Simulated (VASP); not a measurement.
## zigzag Ti chain, bond 2.395 A: fixed spin moments

What does it cost to change the moment of zigzag Ti chain, bond 2.395 A?

Main program and level: VASP 6.6.1; PBE, DFT+U (Ti d 5 eV), spin-polarised from a ferromagnetic start; plane waves and PAW (Ti), in the first sound run; inputs show where later runs differ.

## Step 1: The structure

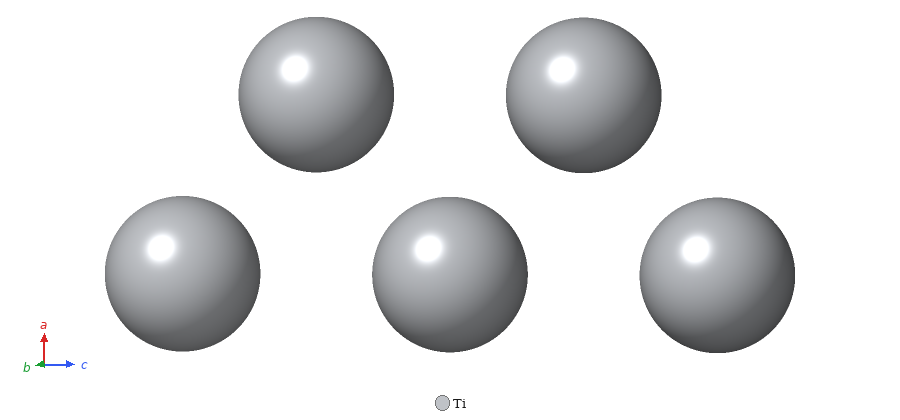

The cell as given, from the side, with the c axis across the page (titanium light grey). 1×1×2 cells are drawn. Some periodic images of atoms are drawn too.

The cell holds 2 atoms: 2 Ti. Its edges and angles: a = 12.000 Å, b = 12.000 Å, c = 2.874 Å, α = 90.0°, β = 90.0°, γ = 90.0°. model lattice. Vacuum lies along a and b. The structure's axis is c.

Structure file:

```
Ti
1.0
    12.00000    0.00000    0.00000
     0.00000   12.00000    0.00000
     0.00000    0.00000    2.87400
Ti
2
Cartesian
  5.0420 6.0000 0.0000
  6.9580 6.0000 1.4370
```

## Step 2: Free moment

The unconstrained run gives the moment and the energy to count from.

Contents of INCAR:

```
SYSTEM = Ti
PREC = Normal
ENCUT = 350
EDIFF = 1E-06
NELM = 150
ISMEAR = 1
SIGMA = 0.1
LREAL = .FALSE.
ALGO = Normal
GGA = PE
NBANDS = 17
ISPIN = 2
MAGMOM = 1 1
LDAU = .TRUE.
LDAUTYPE = 2
LDAUL = 2
LDAUU = 5
LDAUJ = 0
LDAUPRINT = 1
LASPH = .TRUE.
LMAXMIX = 4
LORBIT = 11
LWAVE = .FALSE.
LCHARG = .FALSE.
KPAR = 2
AMIX = 0.2
BMIX = 1E-04
AMIX_MAG = 0.8
BMIX_MAG = 1E-04
NEDOS = 1500
```

Contents of POSCAR:

```
Ti
1.0
   12.0000000000      0.0000000000      0.0000000000
    0.0000000000     12.0000000000      0.0000000000
    0.0000000000      0.0000000000      2.8740000000
Ti
2
Direct
    0.4201666667      0.5000000000      0.0000000000
    0.5798333333      0.5000000000      0.5000000000
```

Contents of KPOINTS:

```
Automatic mesh
0
Gamma
1 1 21
0 0 0
```

PAW data sets: Ti (PBE family, release 64).

On the command line:

```bash
$ mpirun -np 2 vasp_std
```

The log of the run:

```text
[banner, memory and clock lines left out]
running    2 mpi-ranks, on    1 nodes
 distrk:  each k-point on    1 cores,    2 groups
 distr:  one band on    1 cores,    1 groups

 POSCAR found type information on POSCAR Ti
 POSCAR found :  1 types and       2 ions
 LDA part: xc-table for (Slater+PW92), standard interpolation
 POSCAR, INCAR and KPOINTS ok, starting setup
 FFT: planning ... GRIDC
 FFT: planning ... GRID_SOFT
 FFT: planning ... GRID
 WAVECAR not read
 entering main loop
       N       E                     dE             d eps       ncg     rms          rms(c)
DAV:   1     0.233923214659E+02    0.23392E+02   -0.15470E+03   748   0.209E+02
DAV:   2    -0.173497908243E+01   -0.25127E+02   -0.19776E+02   761   0.445E+01
DAV:   3    -0.345321206446E+01   -0.17182E+01   -0.16488E+01  1085   0.131E+01
DAV:   4    -0.347758222116E+01   -0.24370E-01   -0.24333E-01   794   0.205E+00
DAV:   5    -0.347777452515E+01   -0.19230E-03   -0.19229E-03  1010   0.139E-01    0.107E+01
DAV:   6    -0.245241587285E+01    0.10254E+01   -0.89829E-01   883   0.456E+00    0.670E+00
DAV:   7    -0.198643851558E+01    0.46598E+00   -0.32804E+00   855   0.715E+00    0.277E+00
DAV:   8    -0.219590370730E+01   -0.20947E+00   -0.26696E-01   888   0.148E+00    0.256E+00
DAV:   9    -0.246937694494E+01   -0.27347E+00   -0.28338E-01   985   0.149E+00    0.225E+00
DAV:  10    -0.277773029817E+01   -0.30835E+00   -0.50648E-01   925   0.192E+00    0.171E+00
DAV:  11    -0.287167151382E+01   -0.93941E-01   -0.22044E-01   908   0.165E+00    0.119E+00
DAV:  12    -0.296300687967E+01   -0.91335E-01   -0.13734E-01   948   0.106E+00    0.111E+00
DAV:  13    -0.302915132933E+01   -0.66144E-01   -0.65789E-02   966   0.859E-01    0.960E-01
DAV:  14    -0.307960774505E+01   -0.50456E-01   -0.72636E-02  1011   0.804E-01    0.124E+00
DAV:  15    -0.304818593346E+01    0.31422E-01   -0.99084E-03   880   0.544E-01    0.125E+00
DAV:  16    -0.304805901573E+01    0.12692E-03   -0.13668E-03   956   0.132E-01    0.124E+00
DAV:  17    -0.301792007928E+01    0.30139E-01   -0.39883E-01  1093   0.192E+00    0.823E-01
DAV:  18    -0.295792015820E+01    0.60000E-01   -0.19419E-01  1007   0.162E+00    0.112E+00
DAV:  19    -0.296544176646E+01   -0.75216E-02   -0.24231E-02   961   0.543E-01    0.106E+00
DAV:  20    -0.298121731462E+01   -0.15776E-01   -0.40682E-02  1026   0.516E-01    0.932E-01
DAV:  21    -0.300038401851E+01   -0.19167E-01   -0.25509E-02   949   0.537E-01    0.514E-01
DAV:  22    -0.301643529209E+01   -0.16051E-01   -0.34287E-02   946   0.689E-01    0.301E-01
DAV:  23    -0.302355114772E+01   -0.71159E-02   -0.38547E-02  1004   0.605E-01    0.120E-01
DAV:  24    -0.302395045566E+01   -0.39931E-03   -0.96519E-03   891   0.269E-01    0.891E-02
DAV:  25    -0.302432425957E+01   -0.37380E-03   -0.17346E-03   879   0.154E-01    0.713E-02
DAV:  26    -0.302449479158E+01   -0.17053E-03   -0.59714E-04   923   0.818E-02    0.569E-02
DAV:  27    -0.302448357906E+01    0.11213E-04   -0.36527E-04   891   0.636E-02    0.599E-02
DAV:  28    -0.302474965072E+01   -0.26607E-03   -0.50282E-04   936   0.701E-02    0.445E-02
DAV:  29    -0.302475968023E+01   -0.10030E-04   -0.14919E-05   761   0.176E-02    0.473E-02
DAV:  30    -0.302474770405E+01    0.11976E-04   -0.21577E-06   759   0.760E-03    0.474E-02
DAV:  31    -0.302483032691E+01   -0.82623E-04   -0.65651E-05   899   0.326E-02    0.444E-02
DAV:  32    -0.302501133544E+01   -0.18101E-03   -0.40784E-04   942   0.739E-02    0.317E-02
DAV:  33    -0.302523136878E+01   -0.22003E-03   -0.10830E-03   951   0.125E-01    0.190E-02
DAV:  34    -0.302527207246E+01   -0.40704E-04   -0.78795E-05   789   0.368E-02    0.156E-02
DAV:  35    -0.302530633014E+01   -0.34258E-04   -0.10657E-04   988   0.388E-02    0.118E-02
DAV:  36    -0.302530787586E+01   -0.15457E-05   -0.21895E-05   775   0.167E-02    0.119E-02
DAV:  37    -0.302532009575E+01   -0.12220E-04   -0.15383E-04   920   0.452E-02    0.381E-03
DAV:  38    -0.302532357954E+01   -0.34838E-05   -0.62167E-06   756   0.127E-02    0.444E-03
DAV:  39    -0.302532493668E+01   -0.13571E-05   -0.31266E-06   777   0.713E-03    0.175E-03
DAV:  40    -0.302532504111E+01   -0.10443E-06   -0.63383E-07   652   0.322E-03
   1 F= -.30253250E+01 E0= -.30248535E+01  d E =-.141460E-02  mag=     5.8431
```

Run time: 1.7 min. Hardware: 2 MPI ranks of AMD EPYC 7R43, shared host; peak memory 0.49 GiB; 3.4 min of CPU time.

The logs omit lines about the potential files and the build; timing stands in the text.

OUTCAR, selected parts (step 2):

```text
ion  position               nearest neighbor table
   1  0.420  0.500  0.000-   2 2.39   2 2.39
   2  0.580  0.500  0.500-   1 2.39   1 2.39

  LATTYP: Found a simple tetragonal cell.
 ALAT       =    12.0000000000
 C/A-ratio  =     0.2395000000

 Subroutine GETGRP returns: Found  8 space group operations
 (whereof  4 operations were pure point group operations)

The static configuration has the point symmetry C_2v.
 The point group associated with its full space group is D_2h.

 Found     11 irreducible k-points:

   k-points           NKPTS =     11   k-points in BZ     NKDIM =     11   number of bands    NBANDS=     17

   dimension x,y,z NGX =    56 NGY =   56 NGZ =   14
   dimension x,y,z NGXF=   112 NGYF=  112 NGZF=   28

   ENCUT  =  350.0 eV  25.72 Ry    5.07 a.u.  18.31 18.31  4.38*2*pi/ulx,y,z

   NELECT =       8.0000    total number of electrons

 k-points in reciprocal lattice and weights: Automatic mesh
   0.00000000  0.00000000  0.00000000       0.048
   0.00000000  0.00000000  0.04761905       0.095
   0.00000000  0.00000000  0.09523810       0.095
   0.00000000  0.00000000  0.14285714       0.095
   0.00000000  0.00000000  0.19047619       0.095
   0.00000000  0.00000000  0.23809524       0.095
   0.00000000  0.00000000  0.28571429       0.095
   0.00000000  0.00000000  0.33333333       0.095
   0.00000000  0.00000000  0.38095238       0.095
   0.00000000  0.00000000  0.42857143       0.095
   0.00000000  0.00000000  0.47619048       0.095

atom =   1  type =  1  l = 2

 onsite density matrix

spin component  1

  0.1418  0.0000  0.0000  0.0000  0.0000
  0.0000  0.6259  0.0000  0.0000  0.0000
  0.0000  0.0000  0.4691  0.0000  0.0449
  0.0000  0.0000  0.0000  0.7695  0.0000
  0.0000  0.0000  0.0449  0.0000  0.3121

spin component  2

  0.0000  0.0000  0.0000  0.0000  0.0000
  0.0000 -0.0000  0.0000  0.0000  0.0000
  0.0000  0.0000  0.0434  0.0000 -0.0160
  0.0000  0.0000  0.0000  0.0028  0.0000
  0.0000  0.0000 -0.0160  0.0000  0.0106

 occupancies and eigenvectors

  o = -0.0000  v =  0.0000  0.0000  0.0000  0.0000  0.0000  0.0000  1.0000  0.0000  0.0000  0.0000      0.0000  0.0000  0.0000  0.0000  0.0000  0.0000  0.0000  0.0000  0.0000  0.0000
  o =  0.0000  v =  0.0000  0.0000  0.0000  0.0000  0.0000  1.0000  0.0000  0.0000  0.0000  0.0000      0.0000  0.0000  0.0000  0.0000  0.0000  0.0000  0.0000  0.0000  0.0000  0.0000
  o =  0.0028  v =  0.0000  0.0000  0.0000  0.0000  0.0000  0.0000  0.0000  0.0000  1.0000  0.0000      0.0000  0.0000  0.0000  0.0000  0.0000  0.0000  0.0000  0.0000  0.0000  0.0000
  o =  0.0041  v =  0.0000  0.0000  0.0000  0.0000  0.0000  0.0000  0.0000 -0.3777  0.0000 -0.9259      0.0000  0.0000  0.0000  0.0000  0.0000  0.0000  0.0000  0.0000  0.0000  0.0000
  o =  0.0499  v =  0.0000  0.0000  0.0000  0.0000  0.0000  0.0000  0.0000 -0.9259  0.0000  0.3777      0.0000  0.0000  0.0000  0.0000  0.0000  0.0000  0.0000  0.0000  0.0000  0.0000
  o =  0.1418  v =  1.0000  0.0000  0.0000  0.0000  0.0000  0.0000  0.0000  0.0000  0.0000  0.0000      0.0000  0.0000  0.0000  0.0000  0.0000  0.0000  0.0000  0.0000  0.0000  0.0000
  o =  0.3002  v =  0.0000  0.0000 -0.2570  0.0000  0.9664  0.0000  0.0000  0.0000  0.0000  0.0000      0.0000  0.0000  0.0000  0.0000  0.0000  0.0000  0.0000  0.0000  0.0000  0.0000
  o =  0.4811  v =  0.0000  0.0000 -0.9664  0.0000 -0.2570  0.0000  0.0000  0.0000  0.0000  0.0000      0.0000  0.0000  0.0000  0.0000  0.0000  0.0000  0.0000  0.0000  0.0000  0.0000
  o =  0.6259  v =  0.0000  1.0000  0.0000  0.0000  0.0000  0.0000  0.0000  0.0000  0.0000  0.0000      0.0000  0.0000  0.0000  0.0000  0.0000  0.0000  0.0000  0.0000  0.0000  0.0000
  o =  0.7695  v =  0.0000  0.0000  0.0000 -1.0000  0.0000  0.0000  0.0000  0.0000  0.0000  0.0000      0.0000  0.0000  0.0000  0.0000  0.0000  0.0000  0.0000  0.0000  0.0000  0.0000

atom =   2  type =  1  l = 2

 onsite density matrix

spin component  1

spin component  2

 occupancies and eigenvectors

 average (electrostatic) potential at core
       1 -33.0072       2 -33.0072

 E-fermi :  -2.5579

 spin component 1
 k-point     1 :       0.0000    0.0000    0.0000
  band No.  band energies     occupation
    ...
      3      -5.5903      1.00000
      4      -4.0775      1.00000
      5      -4.0359      1.00000
      6      -3.2801      1.00000
      7      -3.0852      1.00000
      8      -2.1164     -0.00000
      9      -2.0806     -0.00000
     10      -2.0178     -0.00000
     11      -1.9973     -0.00000
     12      -1.7706     -0.00000
    ...

 k-point     2 :       0.0000    0.0000    0.0476
  band No.  band energies     occupation
    ...
      3      -5.6326      1.00000
      4      -4.0691      1.00000
      5      -4.0519      1.00000
      6      -3.2191      1.00000
      7      -3.1755      1.00000
      8      -2.1472     -0.00000
      9      -2.1120     -0.00000
     10      -1.9813     -0.00000
     11      -1.9159     -0.00000
     12      -1.8905     -0.00000
    ...

 k-point     3 :       0.0000    0.0000    0.0952
  band No.  band energies     occupation
    ...
      3      -5.7264      1.00000
      4      -4.1643      1.00000
      5      -3.9779      1.00000
      6      -3.3974      1.00000
      7      -3.0511      1.00000
      8      -2.4049     -0.02632
      9      -2.1756     -0.00000
     10      -1.9579     -0.00000
     11      -1.9336     -0.00000
     12      -1.6805     -0.00000
    ...

 k-point     4 :       0.0000    0.0000    0.1429
  band No.  band energies     occupation
    ...
      4      -4.3086      1.00000
      5      -3.8679      1.00000
      6      -3.6793      1.00000
      7      -2.8441      1.00020
      8      -2.8102      1.00104
      9      -2.1429     -0.00000
     10      -1.8539     -0.00000
     11      -1.8164     -0.00000
     12      -1.4133     -0.00000
     13      -1.2427     -0.00000
    ...

 k-point     5 :       0.0000    0.0000    0.1905
  band No.  band energies     occupation
    ...
      3      -5.1683      1.00000
      4      -4.4837      1.00000
      5      -3.9788      1.00000
      6      -3.7756      1.00000
      7      -3.2075      1.00000
      8      -2.5364      0.32315
      9      -2.0543     -0.00000
     10      -1.7352     -0.00000
     11      -1.6166     -0.00000
     12      -1.0883     -0.00000
    ...

 k-point     6 :       0.0000    0.0000    0.2381
  band No.  band energies     occupation
    ...
      3      -4.7136      1.00000
      4      -4.6696      1.00000
      5      -4.2717      1.00000
      6      -3.8798      1.00000
      7      -3.2708      1.00000
      8      -2.2815     -0.00033
      9      -1.9190     -0.00000
     10      -1.5528     -0.00000
     11      -1.3741     -0.00000
     12      -0.7655     -0.00000
    ...

  Total        5.3829472     -0.0032443      8.4476353      0.0000000      0.0000000      0.0000000
  in kB       20.8392193     -0.0125598     32.7036692      0.0000000      0.0000000      0.0000000
  external PRESSURE =      17.8434429 kB  Pullay stress =       0.0000000 kB

  energy-cutoff  :      350.00
  volume of cell :      413.86
      direct lattice vectors                 reciprocal lattice vectors
    12.000000000  0.000000000  0.000000000     0.083333333  0.000000000  0.000000000
     0.000000000 12.000000000  0.000000000     0.000000000  0.083333333  0.000000000
     0.000000000  0.000000000  2.874000000     0.000000000  0.000000000  0.347947112

 POSITION                                       TOTAL-FORCE (eV/Angst)
 -----------------------------------------------------------------------------------
      5.04200      6.00000      0.00000        -2.790520      0.000000      0.000000
      6.95800      6.00000      1.43700         2.790520      0.000000      0.000000
 -----------------------------------------------------------------------------------
    total drift:                                0.000000     -0.000000     -0.000000

  FREE ENERGIE OF THE ION-ELECTRON SYSTEM (eV)
  ---------------------------------------------------
  free  energy   TOTEN  =        -3.0253250411 eV

  energy  without entropy=       -3.0239104375  energy(sigma->0) =       -3.02485351

 total charge
# of ion       s       p       d       tot
------------------------------------------
    1        0.560   0.416   2.355   3.330
    2        0.560   0.416   2.355   3.330
--------------------------------------------------
tot          1.120   0.831   4.709   6.661

 magnetization (x)
# of ion       s       p       d       tot
------------------------------------------
    1        0.096   0.296   2.243   2.635
    2        0.096   0.296   2.243   2.635
--------------------------------------------------
tot          0.192   0.592   4.486   5.270

[... 6 further parts left out ...]
```

A U on the itinerant d states of such a compound is hard to justify; it moves the bands at the Fermi level and favours large moments. The data set Ti keeps the semicore shell frozen, which is cheaper and a little less accurate.

This step gave:

| Quantity | Value |
| --- | --- |
| electronic cycles | 40 |
| electrons | 8 |
| free energy (TOTEN) | -3.025 eV |
| energy at zero smearing | -3.025 eV |
| Fermi energy | -2.558 eV |
| moment of the cell, from the last line of the log | 5.84 μB |
| metallic | yes |
| DOS at the Fermi level | 1.831 states/eV/cell |

Spin moment in the PAW sphere by atom:

```
atom  spin moment in the PAW sphere (μB)
 Ti1                                2.63
 Ti2                                2.63
```

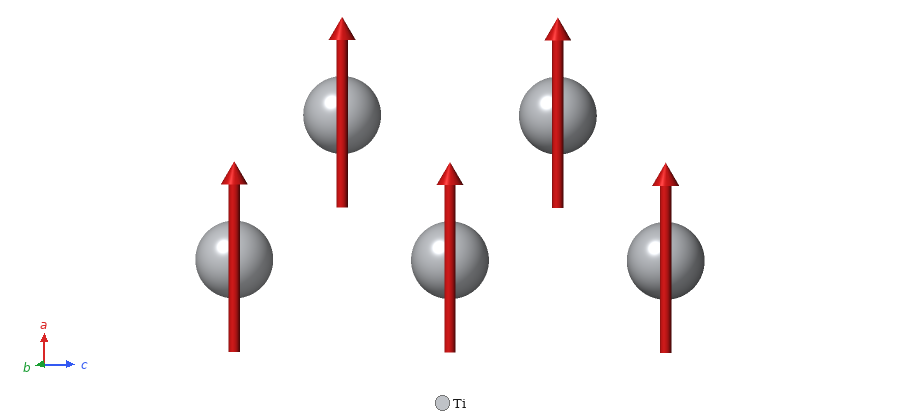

Spin moment in the PAW sphere as arrows, the longest 2.63 μB. Up and down stand for the sign. Arrows give size and sign along the axis of quantisation, drawn up and down the page. 1×1×2 cells are drawn. Some periodic images of atoms are drawn too.

The density of states has structure finer than the step of the table below, so its rows give means over 1 eV, whole bins alone (the curve runs from -5.71 to 7.99 eV). Peaks (eV: height): total up -2.6: 3.63, -1.5: 4.23, -0.7: 3.98, 0.5: 5.85; total down 2.0: 6.22, 2.3: 5.19, 3.4: 6.23, 4.4: 7.53; Ti s up -4.7: 0.692, -3.9: 0.587, -3.5: 0.569, -3.2: 0.593; Ti s down -2.6: 0.634, -2.5: 0.442, -2.2: 0.464, -1.9: 0.436; Ti p up -0.7: 0.655, -0.3: 0.576, 2.5: 0.486, 4.7: 0.651.

Density of states against energy, zero at the Fermi level; means over each step; 7 of 8 lines; values in states/eV/cell:

```
energy (eV)  total up  total down  Ti s up  Ti s down  Ti p up  Ti p down  Ti d up
         -5     0.192           0    0.126          0   0.0139          0   0.0201
         -4      1.13           0    0.251          0   0.0937          0    0.795
         -3      1.65       0.189    0.161      0.116    0.132    0.00671     1.30
         -2      1.33       0.291   0.0118      0.165    0.142     0.0245    0.922
         -1      1.94       0.408   0.0822      0.140    0.202     0.0527     1.22
          0      1.91       0.677   0.0782      0.136    0.217      0.142     1.15
          1      2.79        2.18   0.0244      0.135    0.163      0.281     1.93
          2      1.90        3.31   0.0150     0.0344    0.232      0.378     1.17
          3     0.943        1.88  0.00743     0.0256    0.126     0.0891    0.216
          4      1.71        4.05  0.00682     0.0328    0.147      0.256    0.314
          5      1.27        2.33   0.0583     0.0113    0.231      0.168    0.169
          6     0.357        1.16  0.00544    0.00362  0.00965     0.0777   0.0243
          7   0.00236       0.627   9.0e-5     0.0157   1.8e-5     0.0362   3.0e-4
```

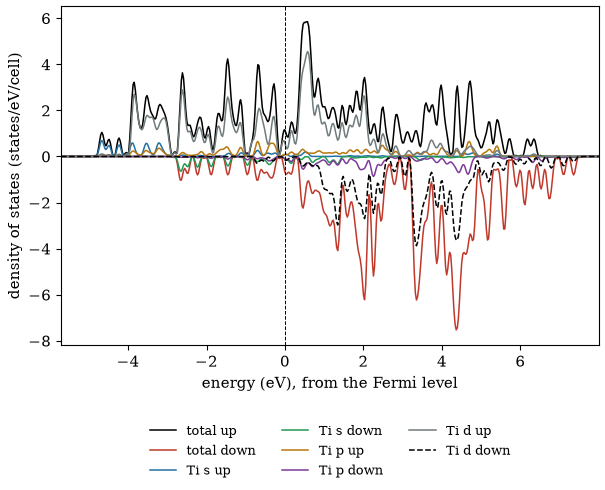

Density of states, plotted against energy. Down spins are drawn negative.

Force by atom:

```
atom  x (eV/Å)  y (eV/Å)  z (eV/Å)  size
 Ti1     -2.79      0.00      0.00  2.79
 Ti2      2.79      0.00      0.00  2.79
```

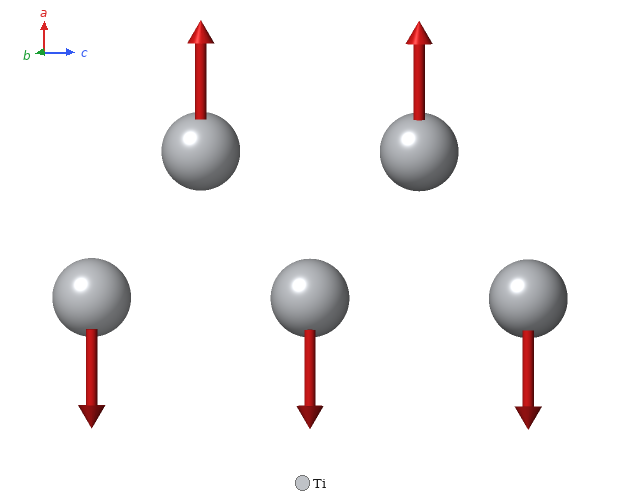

Force as arrows, the longest 2.79 eV/Å. 1×1×2 cells are drawn. Some periodic images of atoms are drawn too.

[end of part 1 of 5]

[Lines on the potential files, build, host, timing and source positions are cut from VASP's logs without a mark.]

[Logs are printed without paths, hosts, clocks, repeated set-up lines and the standing remarks that a program may print on its own settings, such as how far it seeks lower states.]

[Hosts, paths, dates, database ids (printed as entryN), source tags and the programs' standing remarks are cut or masked in the printed files.]

[Runs that stopped without an error message from VASP are left out.]

[In band tables of VASP the shares of atoms and orbitals are scaled to a sum of 1 inside the atoms' spheres.]
